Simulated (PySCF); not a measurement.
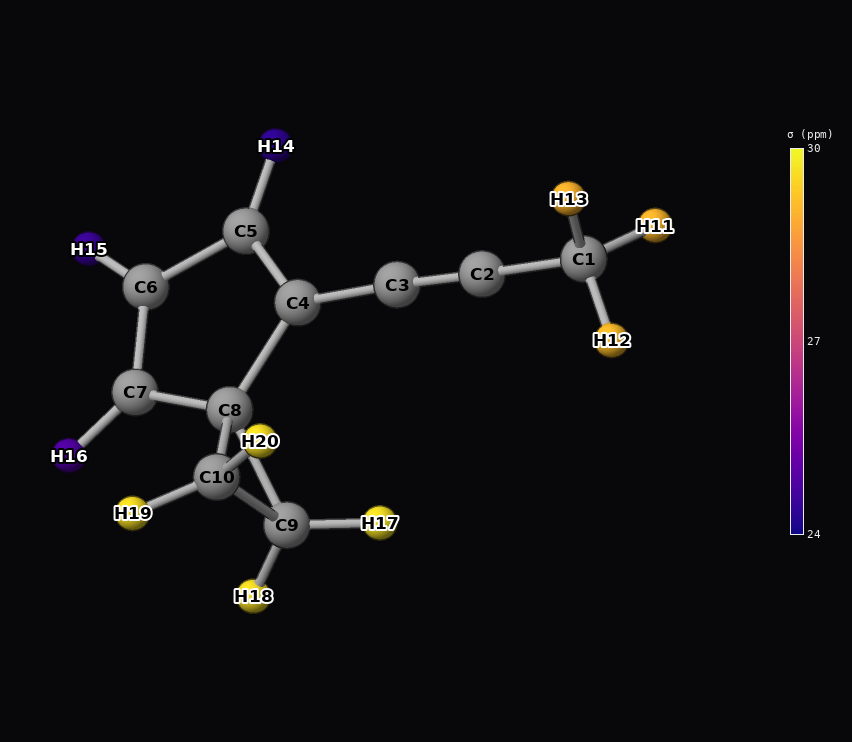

Atoms are coloured by their isotropic NMR shieldings (H only, the others grey). The computed structure is the end point of a PBE0-D3(BJ)/def2-SVP optimisation. No frequency run is at hand to confirm it as a minimum. Level of theory: GIAO PBE0/pcSseg-1 NMR shielding, non-relativistic, IEF-PCM cyclohexane (PySCF 2.14.0).

List the isotropic NMR shieldings of the H atoms.

| atom | σ (ppm) |
| --- | --- |
| H11 | 29.05 |
| H12 | 29.15 |
| H13 | 29.03 |
| H14 | 24.39 |
| H15 | 24.53 |
| H16 | 24.83 |
| H17 | 29.68 |
| H18 | 29.64 |
| H19 | 29.64 |
| H20 | 29.67 |

The PBE0/pcSseg-1 NMR shielding run behind this (20 atoms in its input) needed 49 s on one thread (processor not recorded).
